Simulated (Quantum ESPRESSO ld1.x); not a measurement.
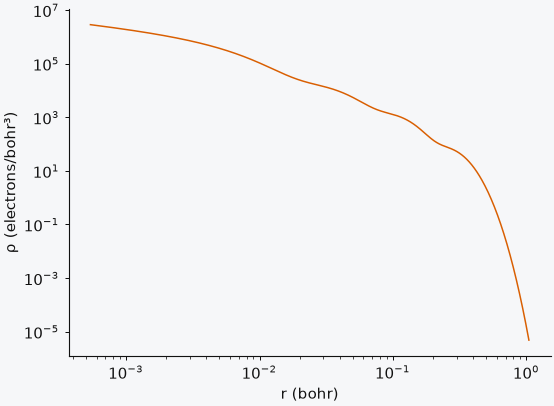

System: the neptunium ion Np⁵³⁺, configuration [Kr] 4d4 (high spin). Computed with Quantum ESPRESSO ld1.x 7.5: scalar-relativistic Kohn-Sham, LDA (Slater exchange, Perdew-Zunger correlation), spin-polarised, spherical densities, point nucleus.

The plot shows the electron density ρ(r) on a logarithmic scale.

> Describe it and give its main numbers.

The density falls from 2.8×10⁶ electrons/bohr³ at the inner end (r = 0.00054 bohr) to 0.001 at r = 0.835 bohr, a common measure of the size of an atom or ion. The steps in the slope mark the shells; the radial density has its minima at 0.017, 0.075 and 0.24 bohr.

Run time: the calculation behind this took 0.95 s on one thread (processor not recorded).
